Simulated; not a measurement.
# 80SiO₂–20Na₂O (mol %) glass: a cell of the computed structure

An 80SiO₂–20Na₂O (mol %) glass at 2.38 g/cm³. The cell comes from a melt at 4500 K, run with the pair potential of Pedone and co-workers (2006) and cooled to 300 K at 10 K/ps. After that the atoms were relaxed with PBE in the fixed cell. The density is an input, not a result. The frame is the periodic cell; solids at its faces reach over the edge.

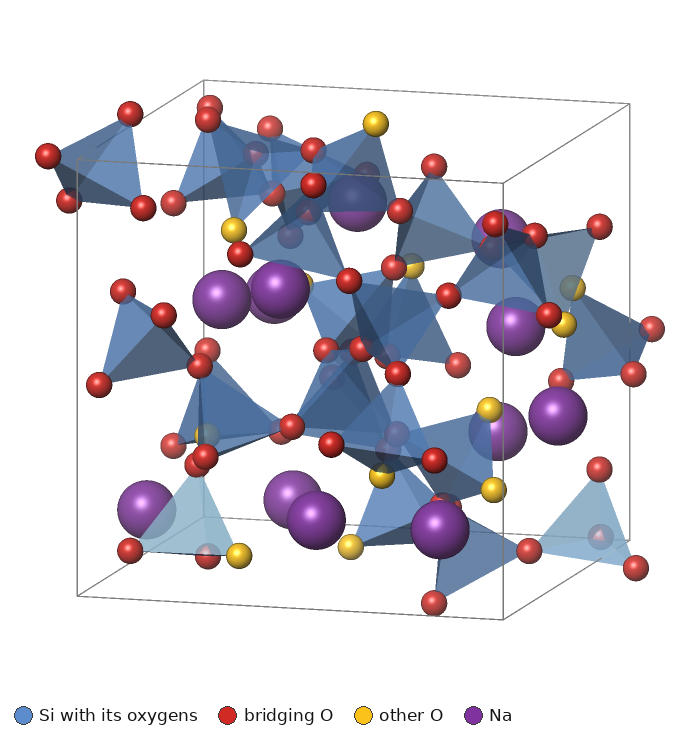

Each solid has a Si atom inside and that atom's oxygens at its corners. 42 of the 54 oxygens (red) bridge: they belong to two or more such atoms. The other 12 (yellow) don't. Neighbouring polyhedra share one corner each, never an edge. From a yellow oxygen the nearest Na is 2.2 Å away on average, from a red one 2.9 Å: Na sits where the network is cut.

The run (relaxation of atoms, PBE, Na2Si4O9, 90 atoms, k-mesh 1×1×1, cutoff 420 eV) took 84 s on 4 threads of Arm Neoverse V2, shared host.
